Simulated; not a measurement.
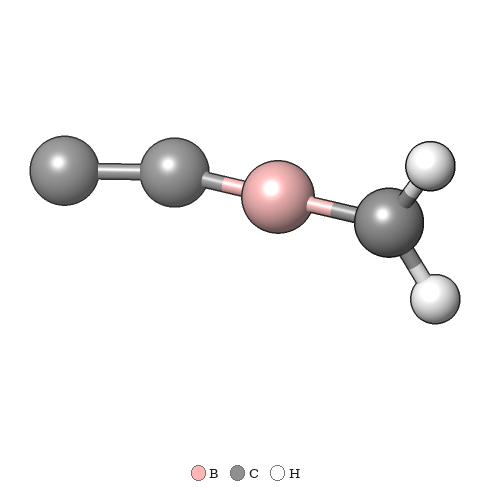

The species has charge +1 and is a spin singlet. Computed geometry: PBE0-D4/def2-TZVP optimisation. No frequency run is at hand to confirm it as a minimum. Level of theory: RKS PBE0-D4/def2-TZVPP.

Predict the main results.

The species is C3H2B(+).
- HOMO energy (Kohn–Sham orbital): −14.60 eV
- LUMO energy (Kohn–Sham orbital): −12.37 eV
- HOMO–LUMO gap: 2.22 eV

Cost: the PBE0-D4/def2-TZVPP run behind this (6 atoms in its input) took 1.6 s on 2 threads of Arm Neoverse V1. The host was shared, and the program was a development build.
